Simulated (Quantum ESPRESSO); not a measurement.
# AlP/GaP(110) interfaces, stepped through the in-plane cubic lattice constant, part 4 of 10

What law, if any, do the results for AlP/GaP(110) interfaces follow against the in-plane cubic lattice constant?

Quantum ESPRESSO 7.5; plane-wave DFT, PBE, GBRV ultrasoft pseudopotentials.

So far. Step 2 (Relaxing cell and ions, 5.43 Å):  The last row is no step: it is a fresh SCF in the final cell with a new plane-wave basis, +0 meV from the row before. Step 5 (Variable-cell relaxation, 5.43 Å):  The last row is no step: it is a fresh SCF in the final cell with a new plane-wave basis, +0 meV from the row before.

The structure was built from a prototype and need not be the compound's stable phase.

**6. Self-consistent run, 5.43 Å**

m0.bulk.in reads:

```
&control
  prefix = 'm0.bulk'
  outdir = './out'
  pseudo_dir = './pseudo'
  calculation = 'scf'
  tprnfor = .true.
/
&system
  ibrav = 0
  nat = 4
  ntyp = 2
  ecutwfc = 40
  ecutrho = 200
  occupations = 'smearing'
  smearing = 'fd'
  degauss = 0.002
  nbnd = 28
/
&electrons
  conv_thr = 1e-09
  mixing_beta = 0.4
  electron_maxstep = 120
/
ATOMIC_SPECIES
  Ga  69.7230  ga_pbe_v1.4.uspp.F.UPF
  P   30.9738  p_pbe_v1.5.uspp.F.UPF
CELL_PARAMETERS angstrom
  5.43000000000000 0.00000000000000 0.00000000000000
  0.00000000000000 3.83958982200000 0.00000000000000
  0.00000000000000 0.00000000000000 3.92593629700000
ATOMIC_POSITIONS crystal
  Ga  -0.001553199000 0.000000000000 0.000000000000
  P   0.251553272100 0.500000000000 0.000000000000
  Ga  0.498446688500 0.500000000000 0.500000000000
  P   0.751553238400 0.000000000000 0.500000000000
K_POINTS automatic
  6 8 8 0 0 0
```

The run is started by

```bash
> OMP_NUM_THREADS=1 mpirun -n 4 pw.x -nk 4 -in m0.bulk.in > m0.bulk.out
```

What it wrote:

```text
[banner, memory and clock lines left out]
Program PWSCF v.7.5 starts
[citation notice left out]

[...]
Message from routine setup:
[...]
bravais-lattice index     =            0
     lattice parameter (alat)  =      10.2612  a.u.
     unit-cell volume          =     552.3629 (a.u.)^3
     number of atoms/cell      =            4
     number of atomic types    =            2
     number of electrons       =        48.00
     number of Kohn-Sham states=           28
     kinetic-energy cutoff     =      40.0000  Ry
     charge density cutoff     =     200.0000  Ry
     scf convergence threshold =      1.0E-09
     mixing beta               =       0.4000
     number of iterations used =            8  plain     mixing
     Exchange-correlation=  SLA  PW   PBX  PBC
                           (   1   4   3   4   0   0   0)

[...]
PseudoPot. # 1 for Ga read from file:
     ./pseudo/ga_pbe_v1.4.uspp.F.UPF
     Pseudo is Ultrasoft + core correction, Zval = 19.0
     Generated by new atomic code, or converted to UPF format
     Using radial grid of  871 points,  6 beta functions with:
                l(1) =   0
                l(2) =   0
                l(3) =   1
                l(4) =   1
                l(5) =   2
                l(6) =   2
     Q(r) pseudized with  8 coefficients,  rinner =    1.250   1.250   1.250
                                                       1.250   1.250

     PseudoPot. # 2 for P  read from file:
     ./pseudo/p_pbe_v1.5.uspp.F.UPF
     Pseudo is Ultrasoft + core correction, Zval =  5.0
     Generated by new atomic code, or converted to UPF format
     Using radial grid of  903 points,  6 beta functions with:
                l(1) =   0
                l(2) =   0
                l(3) =   1
                l(4) =   1
                l(5) =   2
                l(6) =   2
     Q(r) pseudized with  8 coefficients,  rinner =    1.300   1.300   1.300
                                                       1.300   1.300

     atomic species   valence    mass     pseudopotential
     Ga               19.00    69.72300     Ga( 1.00)
     P                 5.00    30.97380     P ( 1.00)

      4 Sym. Ops. (no inversion) found

[...]
number of k points=   100  Fermi-Dirac smearing, width (Ry)=  0.0020

     Number of k-points >= 100: set verbosity='high' to print them.

     Dense  grid:    26423 G-vectors     FFT dimensions: (  48,  36,  36)

     Smooth grid:    18897 G-vectors     FFT dimensions: (  45,  30,  30)

     Check: negative core charge=   -0.000001

     Initial potential from superposition of free atoms

     starting charge      45.9997, renormalised to      48.0000
     Starting wfcs are   32 randomized atomic wfcs

     per-process dynamical memory:    51.8 Mb

     Self-consistent Calculation

     iteration #  1     ecut=    40.00 Ry     beta= 0.40
     Davidson diagonalization with overlap
     ethr =  1.00E-02,  avg # of iterations =  3.3

     total energy              =    -856.18388852 Ry
     estimated scf accuracy    <      13.98758555 Ry

     iteration #  2     ecut=    40.00 Ry     beta= 0.40
[...]
total energy              =    -861.72223026 Ry
     estimated scf accuracy    <       1.77218637 Ry

     iteration #  3     ecut=    40.00 Ry     beta= 0.40
[...]
total energy              =    -861.77868075 Ry
     estimated scf accuracy    <       0.19543446 Ry

     iteration #  4     ecut=    40.00 Ry     beta= 0.40
[...]
total energy              =    -861.83834834 Ry
     estimated scf accuracy    <       0.01015130 Ry

     iteration #  5     ecut=    40.00 Ry     beta= 0.40
[...]
total energy              =    -861.84094866 Ry
     estimated scf accuracy    <       0.00045118 Ry

     iteration #  6     ecut=    40.00 Ry     beta= 0.40
[...]
c_bands:  1 eigenvalues not converged
     c_bands:  1 eigenvalues not converged
[...]
total energy              =    -861.84112158 Ry
     estimated scf accuracy    <       0.00038893 Ry

     iteration #  7     ecut=    40.00 Ry     beta= 0.40
[...]
total energy              =    -861.84122051 Ry
     estimated scf accuracy    <       0.00000191 Ry

     iteration #  8     ecut=    40.00 Ry     beta= 0.40
[...]
total energy              =    -861.84122164 Ry
     estimated scf accuracy    <       0.00000491 Ry

     iteration #  9     ecut=    40.00 Ry     beta= 0.40
[...]
total energy              =    -861.84122291 Ry
     estimated scf accuracy    <       0.00000002 Ry

     iteration # 10     ecut=    40.00 Ry     beta= 0.40
[...]
total energy              =    -861.84122293 Ry
     estimated scf accuracy    <       0.00000001 Ry

     iteration # 11     ecut=    40.00 Ry     beta= 0.40
[...]
End of self-consistent calculation

     Number of k-points >= 100: set verbosity='high' to print the bands.

     the Fermi energy is     8.5209 ev

!    total energy              =    -861.84122294 Ry
     estimated scf accuracy    <          2.9E-10 Ry
     smearing contrib. (-TS)   =      -0.00000000 Ry
     internal energy E=F+TS    =    -861.84122294 Ry

     The total energy is F=E-TS. E is the sum of the following terms:
     one-electron contribution =    -795.24308543 Ry
     hartree contribution      =     414.26325694 Ry
     xc contribution           =    -108.99051237 Ry
     ewald contribution        =    -371.87088209 Ry

     convergence has been achieved in  11 iterations

     Forces acting on atoms (cartesian axes, Ry/au):

     atom    1 type  1   force =    -0.00003244    0.00000000    0.00000000
     atom    2 type  2   force =     0.00003218    0.00000000    0.00000000
     atom    3 type  1   force =    -0.00003214    0.00000000    0.00000000
     atom    4 type  2   force =     0.00003239    0.00000000    0.00000000

     Total force =     0.000065     Total SCF correction =     0.000011
     SCF correction compared to forces is large: reduce conv_thr to get better values

[...]
```

Wall time 31 s (4 MPI ranks of Arm Neoverse V2, shared host); peak memory 0.41 GiB; 2.1 min of CPU time.

This step gave:

* free energy: -11725.9472 eV
* Fermi energy: 8.521 eV
* valence top, on the run's zero: 7.642 eV
* conduction bottom, on the run's zero: 9.085 eV
* gap by band count: 1.443 eV

**7. Potential by pp.x, 5.43 Å**

m0.bulk.pot.in reads:

```
&inputpp
  prefix = 'm0.bulk'
  outdir = './out'
  filplot = 'm0.bulk.pot.dat'
  plot_num = 11
/
```

The run is started by

```bash
> OMP_NUM_THREADS=1 mpirun -n 4 pp.x -in m0.bulk.pot.in > m0.bulk.pot.out
```

What it wrote:

```text
[banner, memory and clock lines left out]
Program POST-PROC v.7.5 starts

          URL

     ./out/m0.bulk.save/

     IMPORTANT: XC functional enforced from input :
     Exchange-correlation= PBE
                           (   1   4   3   4   0   0   0)
     Any further DFT definition will be discarded
     Please, verify this is what you really want

     Check: negative core charge=   -0.000001

     Calling punch_plot, plot_num =  11
     Writing data to file  m0.bulk.pot.dat
     Message from routine chdens:
     namelist plot not found or invalid, exiting
```

The job ended after 0.81 s (4 MPI ranks; peak memory 0.09 GiB).

Electrostatic potential energy of an electron; zero at the highest filled level of the SCF mesh. Table of potential energy, planar mean by z:

| z (Å) | potential energy, planar mean (eV) |
| --- | --- |
| 0.0 | -9.64 |
| 0.5 | -4.32 |
| 1.0 | 0.149 |
| 1.5 | -4.93 |
| 2.0 | -9.53 |
| 2.5 | -3.70 |
| 3.0 | 0.0747 |
| 3.5 | -5.54 |

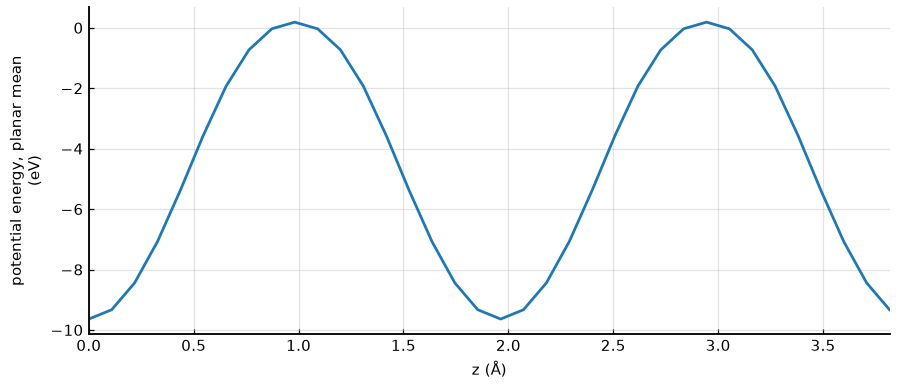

Potential energy, planar mean against z.

(Continued in part 5 of 10.)

[Logs are printed without paths, hosts, clocks, repeated set-up lines and the standing remarks that a program may print on its own settings, such as how far it seeks lower states.]

[Hosts, paths, dates, database ids (printed as entryN), source tags and the programs' standing remarks are cut or masked in the printed files.]

[Maps of the electrostatic potential energy from the unnamed code leave out the sawtooth potential of an applied field or a dipole correction, so their vacuum need not be flat; planar profiles and work functions include it.]
